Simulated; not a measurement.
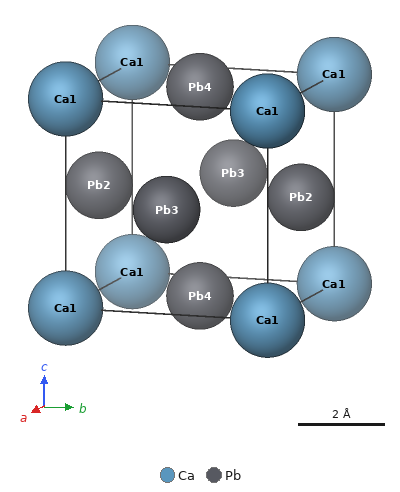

**Figure 1.** The structure as given in the input (spheres-only view of the cell of the calculation, set on other vectors, seen slightly off an axis; atoms are numbered from 1 in the order of the input). An atom can appear more than once, as a periodic image.

**Run report: CaPb3, single-point calculation**

The run: single-point calculation of CaPb3 (4 atoms in the cell). Method and program: DFT PBE, spin-orbit coupling, plane waves, PAW.

The structure was built on a prototype by a generator; it need not be a known phase. It belongs to a series of runs on one base structure; here: bulk with spin-orbit coupling. Figures and captions count atoms from 1; the log counts them from 0 in places.

**Log**
```
Warning: crystal.symmetry: narrowed to the stabiliser of the k-point mesh — unitary ops 48 → 16, anti-unitary 48 → 16; excluded 64 operations that carry a point of the 7×5×10 mesh (shift [0, 0, 0]) off the mesh (the run samples exactly the mesh kpoints.mp_grid names, as under crystal.symmetry.detect: false, and its converged state has the mesh's symmetry, not the crystal's; ε∞, the Born charges and the force constants of a linear response (`dielectric:` by the response, `phonons.method: dfpt`) are averaged over those of the crystal's operations that the state keeps within a tolerance, where `mesh_tensors`, `unaveraged_element` or `gamma_mean_max_change_ev_ang2` stands beside them; a row that `dielectric.field_direction` solves alone is averaged likewise, with nothing beside; a Γ-centred mesh of equal divisions is mapped onto itself by every operation and keeps the whole group, as does a half-shifted one under kpoints.further_shifts: images)
Engine: dft, aarch64-unknown-linux-gnu
Pseudopotentials: kind: paw_fr
Pseudopotential: Ca, paw_fr, valence charge 10, recommended cutoff 420 eV (normal), Ca.paw#standard-fr
Pseudopotential: Pb, paw_fr, valence charge 14, recommended cutoff 420 eV (normal), Pb.paw#standard-fr
Functional definition: PBE
  parameter kappa = 0.804
  parameter beta = 0.06672455060314922
  exchange = pbe_x(kappa = kappa, mu = beta*pi^2/3)
  correlation = pbe_c(beta = beta)
non-collinear run that drives no moment, with spin-orbit: no starting moment large enough to seed its density (crystal.atoms[].spin), no starting occupations that ask for one, no magnetisation constraint and no magnetic field, so the semilocal B_xc is pinned to zero
Crystal: 4 atoms, lattice volume = 122.225 Å³
Basis set: ecut = 420 eV, 2373 PW (Γ), exchange–correlation on 72×96×72 points (8 copies of the dense FFT grid, shifted against one another)
Bands: 64, of which v1, the nominal top of the filled ones, is band 52 counted from 1 (51 counted from 0)
Symmetry: 16 space group operations + 16 with time reversal
k-points: 48 of 350
Projection manifold: j_resolved (fully-relativistic pseudo-atomic orbitals)
Non-local potential: Ca, projectors of the file, l = 0: 3, l = 1: 4, l = 2: 4
Non-local potential: Pb, projectors of the file, l = 0: 2, l = 1: 4, l = 2: 4, l = 3: 4
PAW form: soft (Blöchl's): semilocal exchange-correlation on the pseudo side does not see the compensation charge
PAW one-centre angular grid: Ca, 110 points (default); XC on 64 Gauss nodes
PAW one-centre angular grid: Pb, 590 points (default); XC on 96 Gauss nodes
Initial density: superposition of atomic densities (chi_scale 0.1, normalization cell, long waves kept (reshape's long-wave potential 0.00 eV rms))
Initial wavefunctions: pseudopotential atomic-orbital guess
Functional: x = pbe(κ = 0.804, μ = 0.2195149727645171), c = pbe(β = 0.06672455060314922)
SCF iter   1: F=—  HF=-37656.653628 eV  |F-HF|=—  |Δ(HF+E_count)|=         —  Δρ=6.68e-2  dr2=1.63e1  dr2_m=0.00e0 (ungated)  ethr=3.10e-3  |M|=0.00e0 ∫|m|=0.00e0 μB  |m|>n=0.0e0 m-floor=0.0e0 τ_xc=0.0e0  β_m=0.30  ⟨swp⟩=14.3  Hψ=9563  notcnv=0  defer=2
preconditioner: auto → Kerker (q_TF=auto, 2.366 Å⁻¹)  [metal: Δε(μ)=0.024 eV  Ē_g=12.443 eV  σ=0.100 eV  W_gap=0.13  n_scr=26 (ndim 8)  ℏωp=22.3 eV  f_vac=0.000  D(μ)=2.76/eV (n_scr^D=18)]
spin=Noncollinear: Kerker preconditioning applied to the charge; magnetization (m_x, m_y, m_z) channels mix plain (no charge-response kernel on spin).
SCF iter   2: F=—  HF=-37654.516531 eV  |F-HF|=—  |Δ(HF+E_count)|=    2.14e0  Δρ=2.93e-2  dr2=3.69e0  dr2_m=0.00e0 (ungated)  ethr=3.10e-3  |M|=0.00e0 ∫|m|=0.00e0 μB  |m|>n=0.0e0 m-floor=0.0e0 τ_xc=0.0e0  β_m=0.41  ⟨swp⟩=3.4  Hψ=3478  notcnv=0  defer=194
SCF iter   3: F=—  HF=-37653.791602 eV  |F-HF|=—  |Δ(HF+E_count)|=   7.25e-1  Δρ=1.28e-2  dr2=7.95e-1  dr2_m=0.00e0 (ungated)  ethr=3.10e-3  |M|=0.00e0 ∫|m|=0.00e0 μB  |m|>n=0.0e0 m-floor=0.0e0 τ_xc=0.0e0  β_m=0.54  ⟨swp⟩=4.4  Hψ=2868  notcnv=0  defer=194
SCF iter   4: F=—  HF=-37653.579892 eV  |F-HF|=—  |Δ(HF+E_count)|=   2.12e-1  Δρ=4.37e-3  dr2=2.23e-2  dr2_m=0.00e0 (ungated)  ethr=1.53e-3  |M|=0.00e0 ∫|m|=0.00e0 μB  |m|>n=0.0e0 m-floor=0.0e0 τ_xc=0.0e0  β_m=0.72  ⟨swp⟩=4.0  Hψ=2782  notcnv=0  defer=286
SCF iter   5: F=—  HF=-37653.572639 eV  |F-HF|=—  |Δ(HF+E_count)|=   7.25e-3  Δρ=1.14e-3  dr2=1.97e-3  dr2_m=0.00e0 (ungated)  ethr=4.30e-5  |M|=0.00e0 ∫|m|=0.00e0 μB  |m|>n=0.0e0 m-floor=0.0e0 τ_xc=0.0e0  β_m=0.86  ⟨swp⟩=2.0  Hψ=2750  notcnv=0  defer=288
SCF iter   6: F=—  HF=-37653.572675 eV  |F-HF|=—  |Δ(HF+E_count)|=   3.53e-5  Δρ=3.51e-4  dr2=4.18e-4  dr2_m=0.00e0 (ungated)  ethr=3.80e-6  |M|=0.00e0 ∫|m|=0.00e0 μB  |m|>n=0.0e0 m-floor=0.0e0 τ_xc=0.0e0  β_m=0.93  ⟨swp⟩=2.0  Hψ=2652  notcnv=0  defer=288
SCF iter   7: F=—  HF=-37653.572646 eV  |F-HF|=—  |Δ(HF+E_count)|=   2.87e-5  Δρ=8.28e-5  dr2=2.30e-5  dr2_m=0.00e0 (ungated)  ethr=8.03e-7  |M|=0.00e0 ∫|m|=0.00e0 μB  |m|>n=0.0e0 m-floor=0.0e0 τ_xc=0.0e0  β_m=0.97  ⟨swp⟩=2.0  Hψ=1728  notcnv=0  defer=288
SCF iter   8: F=—  HF=-37653.572722 eV  |F-HF|=—  |Δ(HF+E_count)|=   7.66e-5  Δρ=1.75e-5  dr2=4.37e-7  dr2_m=0.00e0 (ungated)  ethr=4.42e-8  |M|=0.00e0 ∫|m|=0.00e0 μB  |m|>n=0.0e0 m-floor=0.0e0 τ_xc=0.0e0  β_m=0.98  ⟨swp⟩=2.0  Hψ=1871  notcnv=0  defer=290
SCF iter   9: F=-37653.572723 eV  HF=-37653.572723 eV  |F-HF|=1.91e-8  |Δ(HF+E_count)|=   2.27e-7  Δρ=4.97e-6  dr2=5.45e-8  dr2_m=0.00e0 (ungated)  ethr=1.92e-10  |M|=0.00e0 ∫|m|=0.00e0 μB  |m|>n=0.0e0 m-floor=0.0e0 τ_xc=0.0e0  ⟨swp⟩=15.4  Hψ=8541  notcnv=0
SCF 1 converged in 9 iterations: F = -37653.572723 eV  dr2 = 5.45e-8
  greatest PAW one-centre occupation: 0.995 electrons in one spin orbital (limit 2), on the Ca atom at site 0 (counted from 0), in its partial waves of l = 0
```

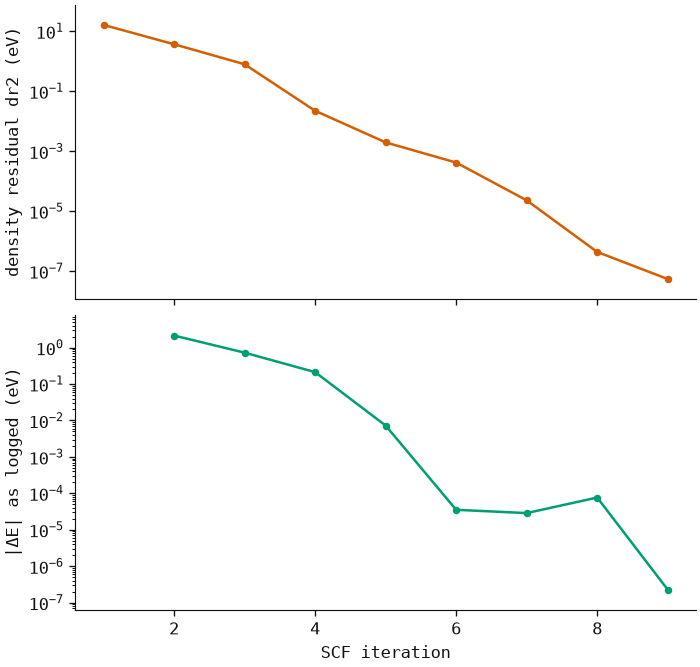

**Figure 2.** Convergence of the self-consistent field: density residual dr2 and size of the energy change against the SCF iteration. The residual falls at every step.

```
SCF converged after 9 iterations
Magnetization: |M| = 0.0000 μB,  M = (+0.0000, +0.0000, +0.0000) μB
Absolute magnetization: 0.0000 μB (∫|m|)
  site 0: m = (+0.0000, +0.0000, +0.0000) μB, |m| = 0.0000 μB  (R = 1.45 Å)
  site 1: m = (+0.0000, +0.0000, +0.0000) μB, |m| = 0.0000 μB  (R = 1.45 Å)
  site 2: m = (+0.0000, +0.0000, +0.0000) μB, |m| = 0.0000 μB  (R = 1.45 Å)
  site 3: m = (+0.0000, +0.0000, +0.0000) μB, |m| = 0.0000 μB  (R = 1.45 Å)
Free energy (F): -37653.572723 eV
Harris-Foulkes:  -37653.572723 eV  (|F-HF|=1.91e-8)
Internal energy: -37653.564799 eV  (E = F + TS)
E sigma→0 (E₀):  -37653.568761 eV
Entropy (-TS):   -0.007924 eV (-1.981 meV/atom)
Fermi energy:    9.799308 eV
--- Per-component energies (eV) ---
  E_band       = -267.357624
  E_kinetic    = 1149.419125
  E_local      = -3884.589919  (includes V_loc(G=0)·N_el)
  E_nonlocal   = 1114.711066
  E_hartree    = 1499.823989
  E_xc         = -799.286898
  E_vxc        = -568.876439  (∫ρ·V_xc dr)
  E_paw        = -32197.884246  (= ΣΔE_a)
  E_vpaw       = -1077.670919  (= ΣTr[D̂ρ^β])
  E_aug_tail   = 0.000129  (compensation charges beyond the density's cutoff)
  E_ewald      = -4535.758047
  E_smearing   = -0.007924  (= −TS)
  E_closure    = -0.000000  (closes the sum)
  Σ components = -37653.572723   (vs F -37653.572723, Δ=0.00e0)
--- Forces (eV/Å), atoms counted from 1 ---
  atom   1  Ca    -0.00000000     0.00000000     0.00000000
  atom   2  Pb     0.00000000     0.00000000     0.00000000
  atom   3  Pb    -0.00000000     0.00000000     0.00000000
  atom   4  Pb    -0.00000000    -0.00000000     0.00000000
  max |Σ_I F_I| component: 1.99e-29 eV/Å
--- Stress (GPa, compression-positive) ---
        0.247626      -0.000000       0.000000
       -0.000000       0.112573       0.000000
        0.000000       0.000000       0.112573
  P = ⅓ Tr σ = 0.1576 GPa (1.576 kbar)
--- Band table (eV; the first three rows and the last of 48) ---
  k-point 0: bands = ["-31.8742", "-31.8742", "-13.1404", "-13.1404", "-12.7632", "-12.7632", "-12.7621", "-12.7621", "-8.2738", "-8.2738", "-8.2689", "-8.2689", "-8.2336", "-8.2336", "-8.2095", "-8.2095", "-8.2049", "-8.2049", "-8.2036", "-8.2036", "-5.7685", "-5.7685", "-5.7566", "-5.7566", "-5.7565", "-5.7565", "-5.6924", "-5.6924", "-5.6812", "-5.6812", "-5.6776", "-5.6776", "-5.5544", "-5.5544", "-5.5036", "-5.5036", "-5.5016", "-5.5016", "-0.8744", "-0.8744", "3.3657", "3.3657", "3.3699", "3.3699", "7.1243", "7.1243", "7.1260", "7.1260", "7.7699", "7.7699", "11.7116", "11.7116", "11.7232", "11.7232", "11.7234", "11.7234", "12.2841", "12.2841", "12.2843", "12.2843", "12.4655", "12.4655", "12.4856", "12.4856"]
  k-point 1: bands = ["-31.8742", "-31.8742", "-13.1411", "-13.1411", "-12.7643", "-12.7643", "-12.7626", "-12.7626", "-8.2706", "-8.2706", "-8.2665", "-8.2665", "-8.2319", "-8.2319", "-8.2104", "-8.2104", "-8.2053", "-8.2053", "-8.2031", "-8.2031", "-5.7620", "-5.7620", "-5.7523", "-5.7523", "-5.7503", "-5.7503", "-5.6918", "-5.6918", "-5.6806", "-5.6806", "-5.6732", "-5.6732", "-5.5599", "-5.5599", "-5.5158", "-5.5158", "-5.5109", "-5.5109", "-0.7588", "-0.7588", "3.0819", "3.0819", "3.2830", "3.2830", "7.1462", "7.1462", "7.3836", "7.3836", "8.0343", "8.0343", "10.6755", "10.6755", "11.2249", "11.2249", "11.6976", "11.6976", "12.0668", "12.0668", "12.4909", "12.4909", "12.5339", "12.5339", "12.7040", "12.7040"]
  k-point 2: bands = ["-31.8741", "-31.8741", "-13.1426", "-13.1426", "-12.7669", "-12.7669", "-12.7638", "-12.7638", "-8.2659", "-8.2659", "-8.2571", "-8.2571", "-8.2297", "-8.2297", "-8.2131", "-8.2131", "-8.2053", "-8.2053", "-8.2018", "-8.2018", "-5.7492", "-5.7492", "-5.7399", "-5.7399", "-5.7348", "-5.7348", "-5.6883", "-5.6883", "-5.6809", "-5.6809", "-5.6564", "-5.6564", "-5.5765", "-5.5765", "-5.5463", "-5.5463", "-5.5352", "-5.5352", "-0.4191", "-0.4191", "2.5327", "2.5327", "3.0205", "3.0205", "7.2205", "7.2205", "7.6633", "7.6633", "8.9291", "8.9291", "9.4779", "9.4779", "10.5675", "10.5675", "11.3313", "11.3313", "11.7271", "11.7271", "12.4948", "12.4948", "12.7891", "12.7891", "12.9487", "12.9487"]
  k-point 47: bands = ["-31.8739", "-31.8739", "-13.1454", "-13.1454", "-12.7703", "-12.7703", "-12.7671", "-12.7671", "-8.2555", "-8.2555", "-8.2452", "-8.2452", "-8.2325", "-8.2325", "-8.2183", "-8.2183", "-8.2109", "-8.2109", "-8.1899", "-8.1899", "-5.7383", "-5.7383", "-5.7168", "-5.7168", "-5.6840", "-5.6840", "-5.6742", "-5.6742", "-5.6599", "-5.6599", "-5.6509", "-5.6509", "-5.6359", "-5.6359", "-5.5896", "-5.5896", "-5.5763", "-5.5763", "1.1793", "1.1793", "1.6268", "1.6268", "1.9038", "1.9038", "6.2372", "6.2372", "8.0148", "8.0148", "8.6382", "8.6382", "9.0623", "9.0623", "10.4774", "10.4774", "11.0302", "11.0302", "11.5930", "11.5930", "12.5387", "12.5387", "12.6259", "12.6259", "13.2379", "13.2379"]
```

The run was set up as follows.

**Input**
```yaml
crystal:
  lattice:
    - [4.962720433, 0.0, 0.0]
    - [0.0, 7.0183465426, 0.0]
    - [0.0, 3.5091732713, 3.5091732713]
  atoms:
    - { symbol: Ca, position: [0.0, 0.0, 0.0] }
    - { symbol: Pb, position: [0.5, 0.0, 0.5] }
    - { symbol: Pb, position: [0.0, 0.5, 0.0] }
    - { symbol: Pb, position: [0.5, 0.5, 0.5] }
basis:
  ecutwfc: 420
kpoints:
  mp_grid: { grid: [7, 5, 10] }
hamiltonian:
  xc: pbe
scf:
  occupations: { method: gaussian, width: 0.1 }
output:
  forces: true
  stress: true
  eigenvalues: true
magnetization:
  noncollinear: true
  spin_orbit: true
```

Run as:
```bash
dft run input.yaml --threads 4 --pin off --max-ram 10240MiB --backend cpu --events-out ev --progress --plain --runs-dir out
```

**Key numbers**

- outcome: converged
- space group (tolerance 0.01 Å): Pm-3m (221)
- electrons treated: 52
- free energy: −37653.5727 eV
- Fermi energy: 9.799 eV
- gap on the k-point mesh: none (metallic)
- net moment of the cell: 0.00 μB
- integrated absolute moment: 0.00 μB
- pressure: 0.16 GPa
- largest force (length of the vector): under 0.001 eV/Å
- hardware: 4 threads of Arm Neoverse V1, 24 GiB of memory available, shared host
- wall time: 22 s (CPU time 85 s)
- peak memory: 1.1 GiB

**Remarks**

The program warns: the k-point mesh lowers the symmetry that the run can use.
